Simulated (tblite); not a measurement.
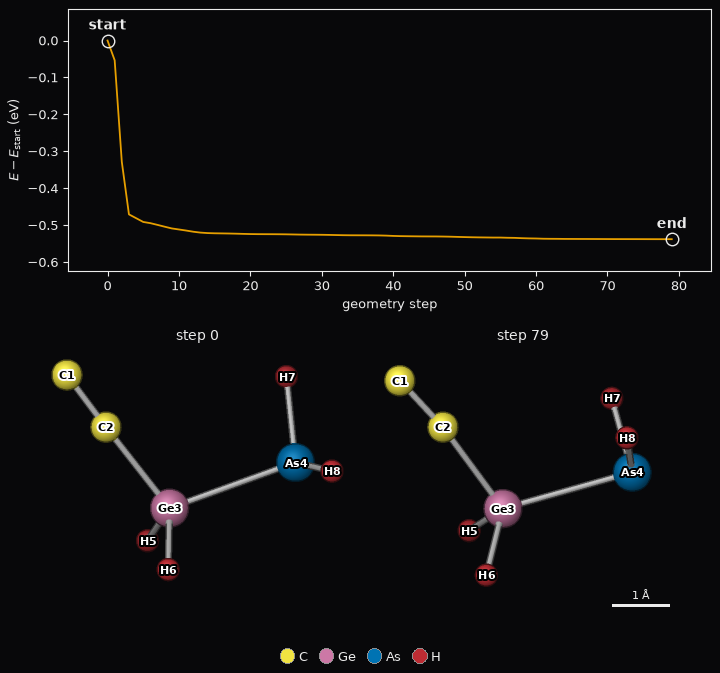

First and last geometry of a relaxation of C$_{2}$H$_{4}$AsGe (multiplicity 2), with the history of the run. A ball-and-stick model, seen face on.

All numbers below come from GFN2-xTB geometry optimisation, gas phase (tblite 0.8.0). 

Q: Read the history and describe the run.

A: It converged. After 79 geometry steps the energy has fallen by 0.538 eV. The largest move after the best rigid fit is that of H8, 0.80 Å. Largest moves by element: H 0.80 Å, As 0.30 Å, C 0.26 Å, Ge 0.16 Å. Some distances before and after: As4–H8 1.598 → 1.500 Å, As4–H7 1.575 → 1.500 Å, Ge3–H5 1.544 → 1.523 Å, C2–Ge3 1.904 → 1.922 Å. Among the angles between lasting bonds that change: H7–As4–H8 108.5° → 89.7°, Ge3–As4–H7 104.8° → 91.0°, As4–Ge3–H5 106.1° → 114.8°. Among other motions, groups turn about Ge3–As4 by about 30°. Cost: 0.48 s on 1 thread of Arm Neoverse N1, on a shared host.
